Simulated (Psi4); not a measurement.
**SiH3Cl (SiClH3): CCSD(T)/6-311+G(d,p) (ints tolerance 1e-10, sweep point 5)**

What is the vertical singlet–triplet gap of SiH3Cl (SiClH3) at CCSD(T)/6-311+G** (ints tolerance 1e-10, sweep point 5)? The job is set up through a Python script.

Program for the calculation: Psi4 1.11.

4 further runs of the same task are left out: 2 that didn't finish, 2 set aside as unsound or not needed.

**1. The system as given**

SiH3Cl has 5 atoms, charge 0, and is taken as a singlet. As SMILES, `[H][Si]([H])([H])Cl`. Geometry: relaxed at GFN2-xTB.

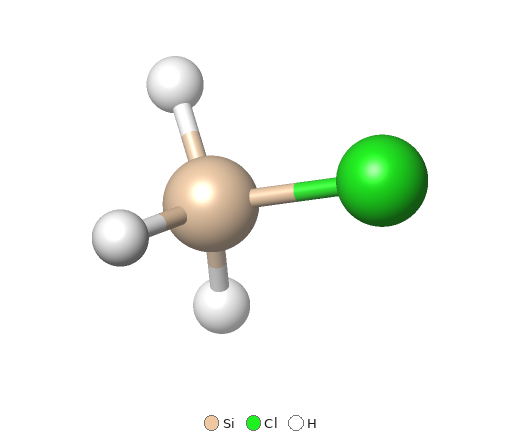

Viewed from a chosen angle; silicon light orange, chlorine green, hydrogen white.

**2. A single-point energy at CCSD(T)/6-311+G(d,p) (ints tolerance 1e-10, sweep point 5)**

Input file clh3si.py:

```python
import psi4

psi4.set_memory(1600000000)
psi4.set_num_threads(1)
psi4.set_output_file('run.log', False)

geom = psi4.geometry("""
0 1
Si     0.000290     0.001940    -0.129410
Cl     0.010690    -0.020840     1.880630
H      1.382330     0.011210    -0.594910
H     -0.700750     1.203700    -0.566480
H     -0.692550    -1.196020    -0.589840
symmetry c1
""")

psi4.set_options({
    'basis': '6-311+G**',
    'puream': True,
    'scf_type': 'direct',
    'num_frozen_docc': 10,
    'ints_tolerance': 1e-10,
    'maxiter': 60,
})

e = psi4.energy('ccsd(t)', molecule=geom)
print('E =', round(e, 9))
```

On the command line:

```console
$ python clh3si.py
```

run.log:

```text
[...]
  Running in c1 symmetry.
[...]
  Nuclear repulsion =   88.098848297496644
[...]
  Multiplicity = 1
[...]
  Nalpha       = 17
  Nbeta        = 17
[...]
    Number of basis functions: 78
[...]
   @DF-RHF iter   1:  -750.20816087668857   -3.13371e-01   2.73231e-03 ADIIS/DIIS
[...]
   @RHF iter  16:  -750.23377075509120   -1.36424e-12   2.47375e-09 DIIS
[...]
    Orbital Energies [Eh]
    ---------------------
    Doubly Occupied:
       1A   -104.828039     2A    -68.819857     3A    -10.556951
       4A     -8.025089     5A     -8.022538     6A     -8.022537
       7A     -6.165958     8A     -4.273778     9A     -4.272190
      10A     -4.272189    11A     -1.108745    12A     -0.738948
      13A     -0.538164    14A     -0.538122    15A     -0.536400
      16A     -0.453269    17A     -0.453090
[...]
  @RHF Final Energy:  -750.23377075509120
   => Energetics <=
    Nuclear Repulsion Energy =             88.0988482974966445
    One-Electron Energy =               -1213.4135083216910971
    Two-Electron Energy =                 375.0808892691032383
    Total Energy =                       -750.2337707550912000
[...]
 Multipole Moments:
 ------------------------------------------------------------------------------------
     Multipole            Electronic (a.u.)      Nuclear  (a.u.)        Total (a.u.)
 ------------------------------------------------------------------------------------
 L = 1.  Multiply by 2.5417464519 to convert [e a0] to [Debye]
 Dipole X            :          0.0297465           -0.0308509           -0.0011044
 Dipole Y            :         -0.0468537            0.0558927            0.0090390
 Dipole Z            :          4.4329079           -5.1222881           -0.6893802
 Magnitude           :                                                    0.6894403
[...]
      * MP2 total energy                      = -750.476924020910474
[...]
      * CCSD total energy                     = -750.510808366348670
[...]
      * CCSD(T) total energy                  = -750.516855920834587
```

On the terminal:

```text
E = -750.516855921
```

Wall time 10 s (1 thread of Intel Xeon Platinum 8488C (Sapphire Rapids), shared host); peak memory 0.44 GiB.

**3. The triplet, same level**

Input file clh3si.py:

```python
import psi4

psi4.set_memory(1600000000)
psi4.set_num_threads(1)
psi4.set_output_file('output.dat', False)

mol = psi4.geometry("""
0 3
Si     0.000290     0.001940    -0.129410
Cl     0.010690    -0.020840     1.880630
H      1.382330     0.011210    -0.594910
H     -0.700750     1.203700    -0.566480
H     -0.692550    -1.196020    -0.589840
symmetry c1
""")

psi4.set_options({
    'reference': 'uhf',
    'puream': True,
    'scf_type': 'direct',
    'num_frozen_docc': 10,
    'ints_tolerance': 1e-10,
    'maxiter': 150,
})

e = psi4.energy("ccsd(t)/6-311+G**")
print('E =', round(e, 9))
```

On the command line:

```console
$ python clh3si.py
```

output.dat:

```text
[...]
  Running in c1 symmetry.
[...]
  Nuclear repulsion =   88.098848297496644
[...]
  Multiplicity = 3
[...]
  Nalpha       = 18
  Nbeta        = 16
[...]
    Number of basis functions: 78
[...]
   @DF-UHF iter   1:  -749.90250670789032   -7.71681e-03   2.68483e-03 ADIIS/DIIS
[...]
   @UHF iter  57:  -749.94937790629479   -2.13731e-11   7.77374e-09 DIIS
[...]
   @S^2 Observed:                2.010129253E+00
[...]
    Orbital Energies [Eh]
    ---------------------
    Alpha Occupied:
       1A   -105.004599     2A    -68.816807     3A    -10.733965
       4A     -8.216769     5A     -8.194993     6A     -8.191730
       7A     -6.167043     8A     -4.278412     9A     -4.271960
      10A     -4.271686    11A     -1.294225    12A     -0.794217
      13A     -0.702561    14A     -0.637633    15A     -0.635212
      16A     -0.518129    17A     -0.499227    18A     -0.128278
    Alpha Virtual:
      19A      0.050464    20A      0.064797    21A      0.069293
      22A      0.086913    23A      0.116103    24A      0.116916
      25A      0.121483    26A      0.138491    27A      0.143503
[...]
  @UHF Final Energy:  -749.94937790629479
   => Energetics <=
    Nuclear Repulsion Energy =             88.0988482974966445
    One-Electron Energy =               -1210.5562886328843888
    Two-Electron Energy =                 372.5080624290928881
    Total Energy =                       -749.9493779062947851
  UHF NO Occupations:
  HONO-2 :   16  A 1.9970808
  HONO-1 :   17  A 1.0000000
[...]
 Multipole Moments:
 ------------------------------------------------------------------------------------
     Multipole            Electronic (a.u.)      Nuclear  (a.u.)        Total (a.u.)
 ------------------------------------------------------------------------------------
 L = 1.  Multiply by 2.5417464519 to convert [e a0] to [Debye]
 Dipole X            :         -0.0148474           -0.0308509           -0.0456983
 Dipole Y            :         -0.0994420            0.0558927           -0.0435493
 Dipole Z            :          5.8227111           -5.1222881            0.7004231
 Magnitude           :                                                    0.7032619
[...]
      * MP2 total energy                      = -750.187464198100088
[...]
      * CCSD total energy                     = -750.230223120931441
[...]
      * CCSD(T) total energy                     = -750.238697526768647
```

On the terminal:

```text
E = -750.238697527
```

Run time: 34 s. Hardware: 1 thread of Intel Xeon Platinum 8488C (Sapphire Rapids), shared host; peak memory 0.45 GiB.

**4. Outcome**

Level: CCSD(T)/6-311+G** (ints tolerance 1e-10, sweep point 5), 10 core orbitals frozen.

```
                                                           quantity          value
                                              singlet: total energy  -750.51686 Eh
                       singlet: HOMO energy (Hartree–Fock orbitals)      -12.33 eV
                       singlet: LUMO energy (Hartree–Fock orbitals)        1.58 eV
                     singlet: HOMO–LUMO gap (Hartree–Fock orbitals)       13.91 eV
              singlet: correlation energy (10 core orbitals frozen)     -283.1 mEh
                                            singlet: (T) correction      -6.05 mEh
                                             singlet: T1 diagnostic          0.008
                                              triplet: total energy  -750.23870 Eh
triplet: HOMO energy (Hartree–Fock orbitals) (highest over α and β)       -3.49 eV
              triplet: correlation energy (10 core orbitals frozen)     -289.3 mEh
                                            triplet: (T) correction      -8.47 mEh
                         triplet: ⟨S²⟩ of the reference determinant          2.010
                                             triplet: T1 diagnostic          0.072
                   vertical energy of the triplet above the singlet       7.569 eV
```

What this shows: At this shape the triplet lies 7.57 eV (175 kcal/mol) above the singlet. The triples (singlet) make up 2.1 % of the correlation energy. The T1 diagnostic (triplet) of 0.072 is above the customary mark for such species, so a single reference may not serve. The triples (triplet) make up 2.9 % of the correlation energy.
